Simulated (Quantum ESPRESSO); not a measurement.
# BaF₂: electron bands

A single layer of BaF₂ with a hexagonal cell, 2.0 Å from its lowest to its highest nuclei, with a = 4.217 Å in the plane. These bands were taken from a PBE calculation with spin–orbit coupling by Quantum ESPRESSO (a plane-wave cutoff of 980 eV). Dots are the computed points. Zero is the top of the valence band.

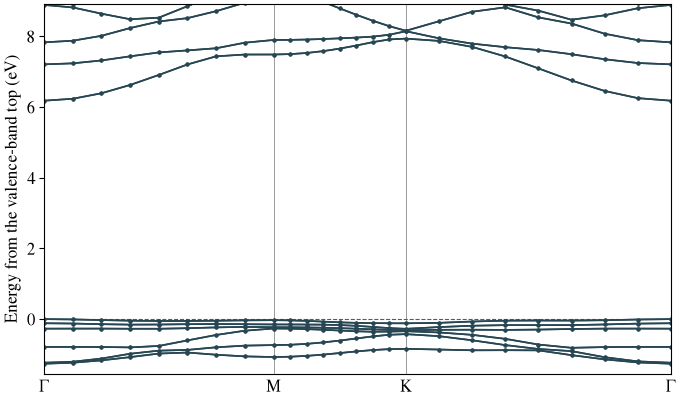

## Exercises

1. Where on the path is the highest filled state?
2. Where does the lowest empty state lie?
3. Is the gap on this path direct, and how large is it?

## Answers

1. At Γ.
2. At Γ.
3. Direct, 6.18 eV.

Gaps from PBE tend to fall short of measured ones, often by a third or more.

Measured cost of this study's runs, whether or not they are used above (Quantum ESPRESSO's pw.x, PBE, spin-orbit, BaF2, 3 atoms, cutoff 72 Ry), all on 4 MPI ranks of Arm Neoverse V2, shared host:

| run | k-mesh | wall time |
| --- | --- | --- |
| SCF | 9×9×1 | 58 s |
| bands at fixed density | – | 49 s |

Each time is that of one step. Some steps read the files of earlier runs, which need not all be listed here.

[This study's Quantum ESPRESSO runs used version 7.5.]
